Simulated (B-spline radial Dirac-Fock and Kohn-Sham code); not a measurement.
U⁴⁺, configuration [Rn] 5f2. The calculation used the spherical Dirac–Fock density (average of configuration) (a B-spline radial code).

Predict the main features of the following plot. The X-ray form factor f against Q.

f starts at 88, the number of electrons, falls to half near Q = 9.38 Å⁻¹, and is 55.4 at Q = 6.28 Å⁻¹ and 35.4 at Q = 12.6 Å⁻¹. The initial fall is set by Σ⟨r²⟩ = 47.5 bohr².

Here it is:

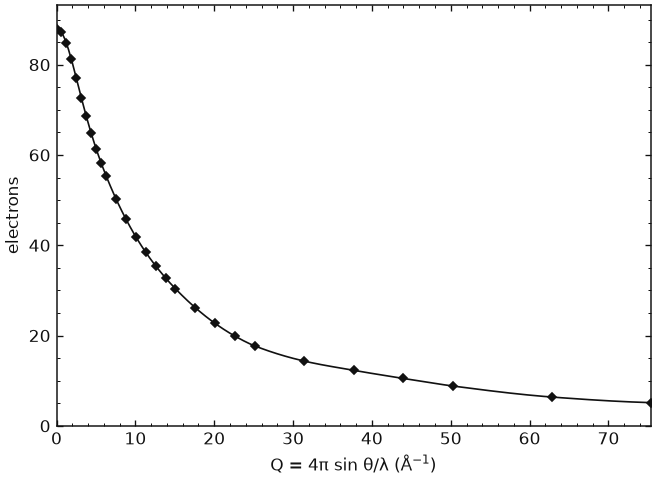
